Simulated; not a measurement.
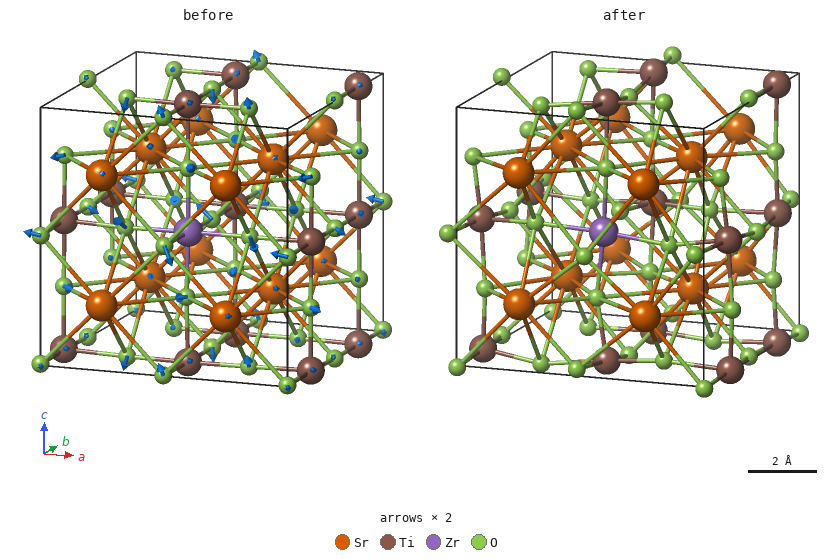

The structure of solid Sr₈Ti₇ZrO₂₄ (a generated structure, set up in P1) before (left) and after (right) a relaxation, at one scale. The blue arrows give the displacements, magnified 2 times.

The picture is a ball-and-stick view of the cell of the calculation (origin shifted), seen slightly off an axis.

Computed with an electronic-structure code, DFT, PBEsol, PAW, plane waves.

Input file:
```yaml
crystal:
  lattice:
    - [7.840082, 0.000000, 0.000000]
    - [0.000000, 7.840082, 0.000000]
    - [0.000000, 0.000000, 7.840082]
  atoms:
    - { symbol: Sr, position: [0.998052, 0.998346, 0.002143] }
    - { symbol: Sr, position: [0.002333, 0.998045, 0.500895] }
    - { symbol: Sr, position: [0.997157, 0.499568, 0.999128] }
    - { symbol: Sr, position: [0.997539, 0.499402, 0.503305] }
    - { symbol: Sr, position: [0.499008, 0.999872, 0.998760] }
    - { symbol: Sr, position: [0.497652, 0.000713, 0.499625] }
    - { symbol: Sr, position: [0.499519, 0.496287, 0.998979] }
    - { symbol: Sr, position: [0.500619, 0.496638, 0.506010] }
    - { symbol: Ti, position: [0.247573, 0.244284, 0.247691] }
    - { symbol: Ti, position: [0.247681, 0.252361, 0.749874] }
    - { symbol: Ti, position: [0.249898, 0.749445, 0.746753] }
    - { symbol: Ti, position: [0.750105, 0.245395, 0.253108] }
    - { symbol: Ti, position: [0.745507, 0.251047, 0.749879] }
    - { symbol: Ti, position: [0.747342, 0.753534, 0.254299] }
    - { symbol: Ti, position: [0.748180, 0.746807, 0.756563] }
    - { symbol: Zr, position: [0.251061, 0.750363, 0.251480] }
    - { symbol: O, position: [0.247327, 0.249198, 0.001060] }
    - { symbol: O, position: [0.253795, 0.248978, 0.501773] }
    - { symbol: O, position: [0.244133, 0.747869, 0.999731] }
    - { symbol: O, position: [0.250460, 0.748402, 0.498824] }
    - { symbol: O, position: [0.748478, 0.251007, 0.003311] }
    - { symbol: O, position: [0.749984, 0.250450, 0.500604] }
    - { symbol: O, position: [0.747468, 0.748850, 0.999739] }
    - { symbol: O, position: [0.750242, 0.751165, 0.507510] }
    - { symbol: O, position: [0.999914, 0.252235, 0.249721] }
    - { symbol: O, position: [0.000186, 0.248003, 0.751274] }
    - { symbol: O, position: [0.997395, 0.748641, 0.248174] }
    - { symbol: O, position: [0.003899, 0.750175, 0.748971] }
    - { symbol: O, position: [0.493784, 0.248582, 0.250338] }
    - { symbol: O, position: [0.502616, 0.249031, 0.753503] }
    - { symbol: O, position: [0.500277, 0.751681, 0.252680] }
    - { symbol: O, position: [0.496493, 0.750643, 0.750295] }
    - { symbol: O, position: [0.250849, 0.996629, 0.247183] }
    - { symbol: O, position: [0.249780, 0.003184, 0.749725] }
    - { symbol: O, position: [0.250848, 0.500512, 0.250981] }
    - { symbol: O, position: [0.246186, 0.501155, 0.748946] }
    - { symbol: O, position: [0.750316, 0.996964, 0.254222] }
    - { symbol: O, position: [0.748438, 0.996362, 0.749476] }
    - { symbol: O, position: [0.751444, 0.498172, 0.249979] }
    - { symbol: O, position: [0.749416, 0.499480, 0.752634] }
  symmetry: { detect: false }
kpoints:
  mp_grid: { grid: [1, 1, 1], shift: [0.25, 0.25, 0.25] }
hamiltonian:
  xc: pbesol
scf:
  occupations: { method: fermi_dirac, width: 0.01 }
relax:
  f_tol: 0.03
  max_steps: 80
  escape_saddle: false
  adjacent_minimum: "off"
  cell: { fix: [shape] }
output:
  forces: true
  eigenvalues: true
  populations: true
```

Launched with:
```bash
dft run in.yaml --threads 7 --pin off --max-ram 13300MiB --runs-dir r --events-out ev --progress --plain
```

Q: What changed between the two?

A: The largest moves relative to the cell, 0.36 Å, are those of O27 and O33. O33 goes along [−3 1 2]. Largest moves by element: O 0.36 Å, Ti 0.13 Å, Sr 0.12 Å, Zr 0.02 Å. The drawn cell changes as follows: a = b = c 7.840 → 7.844 Å (0.0 %); the volume changes by +0.1 %. Among the contacts that change: Sr1–O27 2.748 → 3.162 Å, Sr2–O20 2.760 → 3.162 Å, Sr4–O35 2.803 → 3.157 Å, Sr7–O19 2.811 → 3.158 Å. Bond angles that change, for instance: Ti14–O31–Zr16 179.8° → 160.4°, Ti9–O35–Zr16 179.1° → 160.1°, Ti11–O20–Zr16 179.3° → 160.8°. The space group (tolerance 0.01 Å) goes from P1 (No. 1) to R3 (No. 146). Over 16 geometry steps the energy falls by 1.336 eV per cell of the calculation. Largest force component: 3.7 eV/Å at the start, 0.0079 eV/Å at the end. The pressure goes from 1.12 to 0.01 GPa.

Timing: the run behind this (40 atoms in its input) took 75 s on 7 threads of Arm Neoverse V2. The host was shared, so the time is rough. The program was a development build.
